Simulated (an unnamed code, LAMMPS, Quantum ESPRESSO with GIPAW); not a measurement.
# What 23Na and 17O NMR sees in a model phosphosilicate glass

The model is a phosphosilicate glass of 25 atoms, P2Si4Na4O15, relaxed by DFT.

```xyz
25
Lattice="7.0434 0.6782 0.0617 0.6782 7.2898 0.5926 0.0617 0.5926 6.9049" Properties=species:S:1:pos:R:3 pbc="T T T"
P     5.9406    6.5165    5.1148
P     2.6728    1.8954    0.4529
Si    0.6949    1.7856    2.6788
Si    2.4471    3.6164    4.4796
Si    4.6622    3.4113    2.2857
Si    1.1697    5.9627    3.1563
Na    5.8503    2.7548    5.3439
Na    3.0698    6.2477    6.7419
Na    6.7551    5.4168    0.7642
Na    4.1724    6.6715    2.6783
O     6.2782    5.0983    5.6204
O     1.5405    5.4010    1.7382
O     1.4158    2.3937    1.2899
O     3.3820    8.3426    7.6031
O     3.8644    3.2815    3.7404
O     6.1511    2.7712    2.6531
O     2.7625    3.4612    6.1204
O     4.6898    4.7975    1.5704
O     1.9845    5.1513    4.3763
O     1.3015    2.5544    3.9922
O     3.9586    2.2065    1.3046
O     6.5964    6.6191    3.5712
O     6.6176    7.6275    5.9418
O     1.7233    7.5213    3.3854
O     4.4507    6.7360    4.8809
```

Atoms are numbered through the whole cell, in this order.

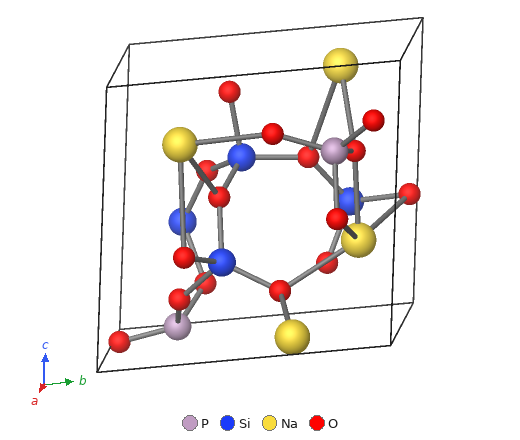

The relaxed model (phosphorus pink, silicon blue, sodium yellow, oxygen red).

```csv
atom,surroundings,further,mean bond (Å),bridge angle (°)
Na7,Na[5],-,2.596,-
Na8,Na[6],-,2.555,-
Na9,Na[5],-,2.429,-
Na10,Na[6],-,2.518,-
O11,non-bridging P-O,near 2 Na,1.543,-
O12,non-bridging Si-O,near 2 Na,1.570,-
O13,bridging P-O-Si,near 1 Na,1.635,131
O14,non-bridging P-O,near 2 Na,1.477,-
O15,bridging Si-O-Si,near 1 Na,1.649,143
O16,bridging Si-O-Si,near 1 Na,1.640,164
O17,bridging P-O-Si,near 1 Na,1.626,145
O18,non-bridging Si-O,near 3 Na,1.560,-
O19,bridging Si-O-Si,near 1 Na,1.641,130
O20,bridging Si-O-Si,near 1 Na,1.637,143
O21,bridging P-O-Si,near 1 Na,1.639,142
O22,bridging P-O-Si,near 1 Na,1.668,125
O23,non-bridging P-O,near 2 Na,1.542,-
O24,bridging Si-O-Si,near 1 Na,1.634,146
O25,non-bridging P-O,near 2 Na,1.524,-
```

**Question.** What NMR parameters does DFT with PBE give for these sites (GIPAW shieldings, PAW field gradients)?

Reference lines, from the same functional and files: 17O: δ = (263.5 − σ) / 1.182, zero at liquid water, fitted to 7 measured sites in Al2O3, Li2SO4·H2O, MgO, Na2Si2O5 and SiO2, with a scatter of 5.0 ppm (standard error over the points kept). Those crystals were relaxed in atoms and cell by the unnamed code on the PAW set used for this model (soft_1). The σ that goes into the line is σ_iso plus the shape term of a spherical sample, 7.2 ppm here.

σ_iso holds no macroscopic shape term. C_Q is for 23Na and 17O.

```csv
atom,σ_iso (ppm),span (ppm),δ_iso (ppm),C_Q (MHz),η_Q
Na7,568.6,44.3,-,-5.63,0.19
Na8,557.6,29.6,-,-3.87,0.40
Na9,525.4,58.3,-,-5.36,0.84
Na10,540.1,47.1,-,-4.89,0.93
O11,159.0,96.3,82.4,-5.94,0.14
O12,197.3,59.0,49.9,-2.92,0.10
O13,151.4,90.5,88.8,-7.60,0.36
O14,151.9,75.9,88.4,-5.03,0.14
O15,199.1,85.4,48.5,-6.10,0.39
O16,212.8,96.7,36.8,-6.73,0.13
O17,173.6,115.5,70.0,-8.02,0.21
O18,206.8,81.4,41.9,-3.15,0.05
O19,187.6,67.1,58.2,-5.47,0.46
O20,205.3,78.1,43.2,-6.33,0.39
O21,155.5,103.5,85.3,-7.72,0.17
O22,144.8,103.0,94.4,-6.48,0.59
O23,164.6,86.6,77.6,-5.65,0.19
O24,200.0,77.2,47.7,-5.94,0.29
O25,155.1,98.4,85.7,-5.19,0.32
```

Non-bridging oxygens have smaller couplings than bridging ones (mean P_Q 4.7 against 6.8 MHz), as their bonds to the modifiers are more ionic. Over the 5 sites of class bridging Si-O-Si, δ_iso falls with the mean bridging angle, by 0.60 ppm for each degree (correlation -0.93; few points, so a rough guide). The shares of structural units belong to this one small cell, cooled at 20 K/ps, and are not those of a real glass; strain and the lack of motion tend to raise C_Q of tetrahedral and modifier sites. In tests on four oxide crystals this set-up gave field gradients 4 to 9 % above those of a second PAW code at oxygen, and 6 % below at Al in corundum. The k mesh (2×2×2, shifted) is coarse and was not converged for this cell.

Wall times in the study that this comes from, which may hold more runs than are used here (PBE, Na4Si4P2O15, 25 atoms, k-mesh 2×2×2), on shared hosts:

| program | run | cutoff | hardware | wall time |
| --- | --- | --- | --- | --- |
| unnamed code | SCF and fields at the nuclei | 420 eV | 4 threads of Arm Neoverse V2 | 6.9 s |

Each time is that of one step. Some steps read the files of earlier runs, which need not all be listed here.

[Logs are printed without paths, hosts, clocks, repeated set-up lines and the standing remarks that a program may print on its own settings, such as how far it seeks lower states.]

[Hosts, paths, dates, database ids (printed as entryN), source tags and the programs' standing remarks are cut or masked in the printed files.]

[Where a shifted k mesh is named, it is that of the shielding runs; field gradients and relaxations by the unnamed code can have run on the unshifted mesh.]

[This study's Quantum ESPRESSO runs used a patched development version (8.0dev).]
